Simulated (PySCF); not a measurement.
## GaSi2H7O2: core-level calculation

The run: core-level calculation of GaSi2H7O2, SMILES [SiH3][O][GaH][O][SiH3]. Method and program: delta-SCF UKS SCAN, pcX-2 on the ionised atom, pcseg-1 elsewhere, non-relativistic (PySCF 2.14.0).

It belongs to a series of runs on one base structure; here: no relativity.

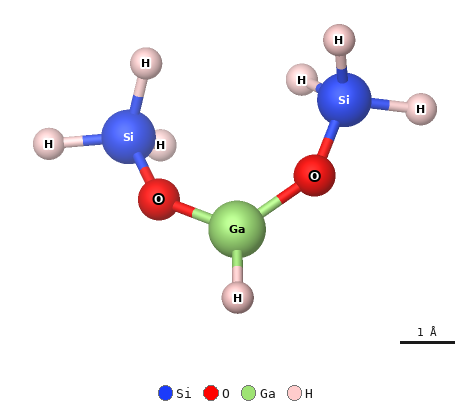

Fig. 1: The structure (ball-and-stick view, seen at a tilt). Sticks mark near contacts.

### The input
```
{"job": {"kind": "xps", "x2c": false}, "charge": 0, "multiplicity": 1}
Si    -2.025143     0.254258    -0.395708
O     -1.592538    -0.046149     1.174341
Ga    -0.197323    -0.374705     2.220793
O      1.383618    -0.356886     1.416262
Si     2.148958    -0.045442    -0.017678
H     -1.807741    -0.954277    -1.249953
H     -1.229138     1.386184    -0.967014
H     -3.472083     0.618966    -0.434221
H     -0.349234    -0.658913     3.726930
H      3.351343    -0.922458    -0.132005
H      1.246111    -0.313105    -1.182392
H      2.582741     1.384107    -0.075994
```

The first line tells a small driver script what to run in PySCF; the rest is the geometry in Å.

Hardware: 1 CPU thread, shared host.

Launched with:
```bash
OMP_NUM_THREADS=1 python <driver script> task.json out
```

### What the program printed
```
ground state, core basis on atom 0 (Si), 168 functions
  cycle   1  E = -2658.02690018  |g| = 1.12e+00
  cycle   2  E = -2656.84722565  |g| = 2.56e+00
  cycle   3  E = -2658.25005073  |g| = 1.90e-01
  cycle   4  E = -2658.25786031  |g| = 6.84e-02
  cycle   5  E = -2658.25888147  |g| = 3.25e-02
  cycle   6  E = -2658.25908882  |g| = 9.25e-03
  cycle   7  E = -2658.25910238  |g| = 1.22e-03
  cycle   8  E = -2658.25910147  |g| = 2.26e-04
  E(ground) = -2658.54522262 Eh
hole in Si 1s of atom 0
  cycle   1  E = -2589.48522071  |g| = 4.32e+00
  cycle   2  E = -2588.10580542  |g| = 2.39e+00
  cycle   3  E = -2582.28955697  |g| = 2.67e+00
  cycle   4  E = -2590.29535184  |g| = 7.19e-01
  cycle   5  E = -2590.36870476  |g| = 6.29e-01
  cycle   6  E = -2590.52165954  |g| = 1.03e-01
  cycle   7  E = -2590.52692792  |g| = 5.78e-02
  cycle   8  E = -2590.52806294  |g| = 2.90e-02
  cycle   9  E = -2590.52839844  |g| = 4.59e-03
  cycle  10  E = -2590.52841010  |g| = 9.79e-04
  cycle  11  E = -2590.52840908  |g| = 1.86e-04
  E(ion) = -2590.82239680 Eh   <S^2> = 0.7523   hole on atom = 1.000   binding energy = 1842.832 eV
hole in Si 2p of atom 0
  cycle   1  E = -2653.97799348  |g| = 1.23e+00
  cycle   2  E = -2652.42705819  |g| = 1.50e+00
  cycle   3  E = -2653.95875394  |g| = 7.59e-01
  cycle   4  E = -2654.24996147  |g| = 2.69e-01
  cycle   5  E = -2654.28407291  |g| = 1.57e-01
  cycle   6  E = -2654.29296302  |g| = 7.13e-02
  cycle   7  E = -2654.29486825  |g| = 2.19e-02
  cycle   8  E = -2654.29505309  |g| = 4.78e-03
  cycle   9  E = -2654.29507017  |g| = 8.06e-04
  cycle  10  E = -2654.29506837  |g| = 2.07e-04
  E(ion) = -2654.59238484 Eh   <S^2> = 0.7514   hole on atom = 1.003   binding energy = 107.562 eV
  2p3/2 = 107.322 eV   2p1/2 = 107.940 eV
ground state, core basis on atom 1 (O), 157 functions
  cycle   1  E = -2658.24786531  |g| = 8.89e-02
  cycle   2  E = -2658.24311561  |g| = 1.77e-01
  cycle   3  E = -2658.24888070  |g| = 2.10e-02
  cycle   4  E = -2658.24893002  |g| = 1.25e-02
  cycle   5  E = -2658.24895701  |g| = 3.68e-03
  cycle   6  E = -2658.24895968  |g| = 2.55e-04
  E(ground) = -2658.57228248 Eh
hole in O 1s of atom 1
  cycle   1  E = -2637.66898669  |g| = 2.23e+00
  cycle   2  E = -2637.06769671  |g| = 2.28e+00
  cycle   3  E = -2638.39497275  |g| = 5.64e-01
  cycle   4  E = -2638.28394723  |g| = 7.42e-01
  cycle   5  E = -2638.51281836  |g| = 7.59e-02
  cycle   6  E = -2638.51526923  |g| = 1.65e-02
  cycle   7  E = -2638.51542231  |g| = 3.68e-03
  cycle   8  E = -2638.51543445  |g| = 1.06e-03
  cycle   9  E = -2638.51543373  |g| = 2.87e-04
  E(ion) = -2638.83911407 Eh   <S^2> = 0.7630   hole on atom = 1.000   binding energy = 536.967 eV
```

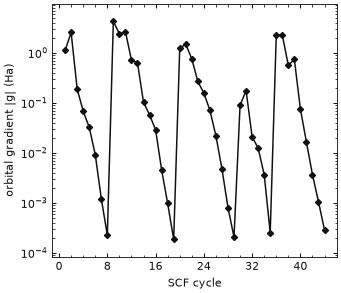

Fig. 2: Convergence of the self-consistent field: orbital gradient |g| against the SCF cycle. All cycles printed in the log are drawn one after another.

### Results in brief

```json
{"quantity": "outcome", "value": "converged"}
{"quantity": "wall time", "value": "18 s"}
{"quantity": "peak memory", "value": "0.5 GiB"}
```

Hardware: one thread of Arm Neoverse V2. The machine was shared with other jobs.
